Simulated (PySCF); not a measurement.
NMR shielding calculation, with input and output: C₅H₂F₄O₂

- system: C₅H₂F₄O₂, SMILES FC1=C(C(F)(F)F)OC=CO1
- method: GIAO OPBE/LANL2DZ NMR shielding, non-relativistic, gas phase (PySCF 2.14.0)

The run did not end well. The geometry comes from this level: GFN2-xTB.

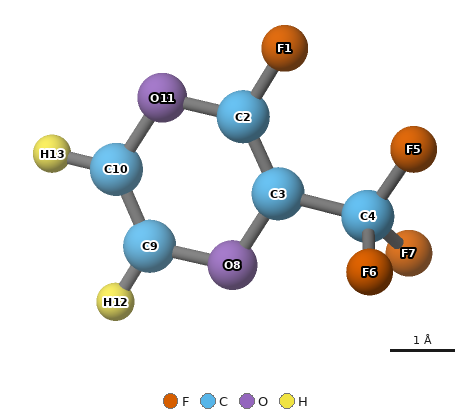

The structure as given in the input (ball-and-stick view, seen at a tilt; atoms are numbered from 1 in the order of the input). Bond lengths as drawn: C–C 1.32 to 1.50 Å, C–F 1.32 to 1.34 Å, C–H 1.07 to 1.08 Å and C–O 1.35 to 1.40 Å.

### Input
```
{"job": {"kind": "nmr", "xc": "OPBE", "basis": "LANL2DZ", "pop": false, "scf": {"diis": false, "max_cycle": 50}}, "charge": 0, "multiplicity": 1}
F     -1.034531     0.311863     2.100498
C     -0.167525     0.120378     1.122331
C     -0.512463    -0.335932    -0.080808
C     -1.899135    -0.697863    -0.533832
F     -2.813402    -0.562410     0.426414
F     -2.294478     0.065976    -1.561500
F     -1.959452    -1.967027    -0.956624
O      0.428102    -0.528617    -1.098097
C      1.706777    -0.186196    -0.714492
C      2.025665     0.265815     0.483099
O      1.086283     0.446368     1.508558
H      2.414637    -0.331992    -1.510515
H      3.015134     0.538876     0.797240
```

The first line tells a small driver script what to run in PySCF; the rest is the geometry in Å.

Machine: 1 CPU thread, shared host.

Launched with:
```bash
OMP_NUM_THREADS=1 python <driver script> task.json out
```

### The program's output
```
final grid: 135616 points
cycle   1  E = -740.7697594905  dE =  2.457e+00  |g| = 1.157e+00  |ddm| = 4.541e+00
cycle   2  E = -739.9536520078  dE =  8.161e-01  |g| = 2.378e+00  |ddm| = 3.342e+00
cycle   3  E = -738.3232355220  dE =  1.630e+00  |g| = 3.516e+00  |ddm| = 5.002e+00
cycle   4  E = -725.1445981325  dE =  1.318e+01  |g| = 7.638e+00  |ddm| = 1.316e+01
cycle   5  E = -712.8554944204  dE =  1.229e+01  |g| = 7.263e+00  |ddm| = 3.676e+01
cycle   6  E = -665.9344488290  dE =  4.692e+01  |g| = 9.207e+00  |ddm| = 4.669e+01
cycle   7  E = -584.7479455180  dE =  8.119e+01  |g| = 9.133e+00  |ddm| = 1.011e+02
cycle   8  E = -556.5204237971  dE =  2.823e+01  |g| = 8.784e+00  |ddm| = 1.609e+02
cycle   9  E = -572.7411668718  dE = -1.622e+01  |g| = 8.997e+00  |ddm| = 1.360e+02
cycle  10  E = -533.8669243666  dE =  3.887e+01  |g| = 9.376e+00  |ddm| = 1.537e+02
cycle  11  E = -513.7661888437  dE =  2.010e+01  |g| = 8.928e+00  |ddm| = 1.563e+02
cycle  12  E = -529.4358280015  dE = -1.567e+01  |g| = 7.883e+00  |ddm| = 2.024e+02
cycle  13  E = -503.1038219739  dE =  2.633e+01  |g| = 7.815e+00  |ddm| = 2.076e+02
cycle  14  E = -526.7391635980  dE = -2.364e+01  |g| = 8.494e+00  |ddm| = 1.490e+02
cycle  15  E = -538.6264794225  dE = -1.189e+01  |g| = 8.744e+00  |ddm| = 1.478e+02
cycle  16  E = -519.6456658112  dE =  1.898e+01  |g| = 8.041e+00  |ddm| = 1.645e+02
cycle  17  E = -539.8009243047  dE = -2.016e+01  |g| = 8.677e+00  |ddm| = 1.659e+02
cycle  18  E = -428.0045836848  dE =  1.118e+02  |g| = 8.431e+00  |ddm| = 1.742e+02
cycle  19  E = -442.3949997015  dE = -1.439e+01  |g| = 7.706e+00  |ddm| = 1.740e+02
cycle  20  E = -428.7060754712  dE =  1.369e+01  |g| = 8.033e+00  |ddm| = 1.978e+02
cycle  21  E = -429.9202170624  dE = -1.214e+00  |g| = 7.405e+00  |ddm| = 2.021e+02
cycle  22  E = -430.3785838000  dE = -4.584e-01  |g| = 8.701e+00  |ddm| = 1.955e+02
cycle  23  E = -429.7085704871  dE =  6.700e-01  |g| = 7.374e+00  |ddm| = 1.960e+02
cycle  24  E = -430.4741526600  dE = -7.656e-01  |g| = 8.735e+00  |ddm| = 1.953e+02
cycle  25  E = -429.7006032131  dE =  7.735e-01  |g| = 7.373e+00  |ddm| = 1.953e+02
cycle  26  E = -430.4776345080  dE = -7.770e-01  |g| = 8.737e+00  |ddm| = 1.953e+02
cycle  27  E = -429.7003277447  dE =  7.773e-01  |g| = 7.373e+00  |ddm| = 1.953e+02
cycle  28  E = -430.4777577585  dE = -7.774e-01  |g| = 8.737e+00  |ddm| = 1.953e+02
cycle  29  E = -429.7003187570  dE =  7.774e-01  |g| = 7.373e+00  |ddm| = 1.953e+02
cycle  30  E = -430.4777618882  dE = -7.774e-01  |g| = 8.737e+00  |ddm| = 1.953e+02
cycle  31  E = -429.7003184949  dE =  7.774e-01  |g| = 7.373e+00  |ddm| = 1.953e+02
cycle  32  E = -430.4777620149  dE = -7.774e-01  |g| = 8.737e+00  |ddm| = 1.953e+02
cycle  33  E = -429.7003184890  dE =  7.774e-01  |g| = 7.373e+00  |ddm| = 1.953e+02
cycle  34  E = -430.4777620182  dE = -7.774e-01  |g| = 8.737e+00  |ddm| = 1.953e+02
cycle  35  E = -429.7003184890  dE =  7.774e-01  |g| = 7.373e+00  |ddm| = 1.953e+02
cycle  36  E = -430.4777620182  dE = -7.774e-01  |g| = 8.737e+00  |ddm| = 1.953e+02
cycle  37  E = -429.7003184890  dE =  7.774e-01  |g| = 7.373e+00  |ddm| = 1.953e+02
cycle  38  E = -430.4777620182  dE = -7.774e-01  |g| = 8.737e+00  |ddm| = 1.953e+02
cycle  39  E = -429.7003184890  dE =  7.774e-01  |g| = 7.373e+00  |ddm| = 1.953e+02
cycle  40  E = -430.4777620182  dE = -7.774e-01  |g| = 8.737e+00  |ddm| = 1.953e+02
cycle  41  E = -429.7003184890  dE =  7.774e-01  |g| = 7.373e+00  |ddm| = 1.953e+02
cycle  42  E = -430.4777620182  dE = -7.774e-01  |g| = 8.737e+00  |ddm| = 1.953e+02
cycle  43  E = -429.7003184890  dE =  7.774e-01  |g| = 7.373e+00  |ddm| = 1.953e+02
cycle  44  E = -430.4777620182  dE = -7.774e-01  |g| = 8.737e+00  |ddm| = 1.953e+02
cycle  45  E = -429.7003184890  dE =  7.774e-01  |g| = 7.373e+00  |ddm| = 1.953e+02
cycle  46  E = -430.4777620182  dE = -7.774e-01  |g| = 8.737e+00  |ddm| = 1.953e+02
cycle  47  E = -429.7003184890  dE =  7.774e-01  |g| = 7.373e+00  |ddm| = 1.953e+02
cycle  48  E = -430.4777620182  dE = -7.774e-01  |g| = 8.737e+00  |ddm| = 1.953e+02
cycle  49  E = -429.7003184890  dE =  7.774e-01  |g| = 7.373e+00  |ddm| = 1.953e+02
cycle  50  E = -430.4777620182  dE = -7.774e-01  |g| = 8.737e+00  |ddm| = 1.953e+02
SCF not converged, last energy = -430.4777620182
```

### What the run reported

```json
{"quantity": "outcome", "value": "not converged"}
{"quantity": "total energy", "value": "−430.477762 hartree"}
{"quantity": "HOMO", "value": "−83.79 eV"}
{"quantity": "LUMO", "value": "−80.77 eV"}
{"quantity": "dipole moment", "value": "605.03 D"}
{"quantity": "wall time", "value": "96 s"}
{"quantity": "peak memory", "value": "0.47 GiB"}
```

### What went wrong

Some settings of this run were drawn to be unusual or wrong. The run did not converge. At least one of its steps failed, so the values that rest on that step are not results.

Hardware used: one thread of Arm Neoverse N1. The machine was shared with other jobs.
